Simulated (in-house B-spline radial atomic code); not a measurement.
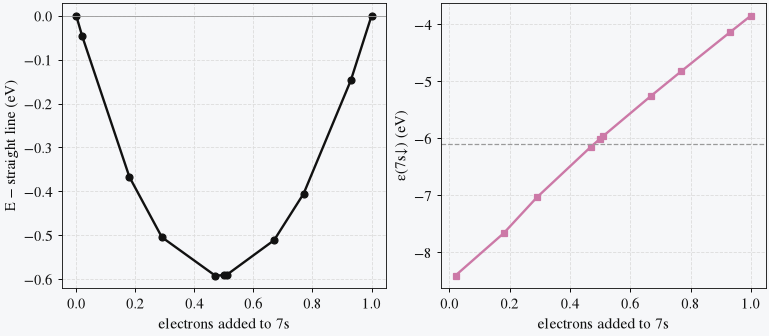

Theory: scalar-relativistic (spin-free one-electron X2C) RPBE, spin-polarised, spherical fractional occupations, Fermi nucleus, basis-set limit (computed with an in-house B-spline radial code). The occupation of the 7s shell is varied from Th⁺ ([Rn] 6d2 7s1 (high spin)) to Th ([Rn] 6d2 7s2 (high spin)), with spherical fractional occupations. The plot shows the total energy less the straight line between the end points, and the eigenvalue of 7s↓ (the dashed line is minus the energy to take the whole electron out).

> Describe the curve.

The curve is convex (below the straight line), with the largest deviation among the points computed, −0.59 eV, at 0.47. The end points differ by 6.09 eV, the energy to take the electron out. The eigenvalue, which is the slope of the energy (Janak's theorem), moves from −8.40 eV at 0.02 to −3.85 eV at 1; for a straight line it would stay constant, and a parabola would sag by an eighth of this change, scaled to a whole electron, 0.58 eV. Convexity is the delocalisation error: fractional charges are too low in energy.

Cost: 11 timed runs behind this took 0.22 to 0.23 s of wall time each (median 0.23 s), on one thread (processor not recorded).
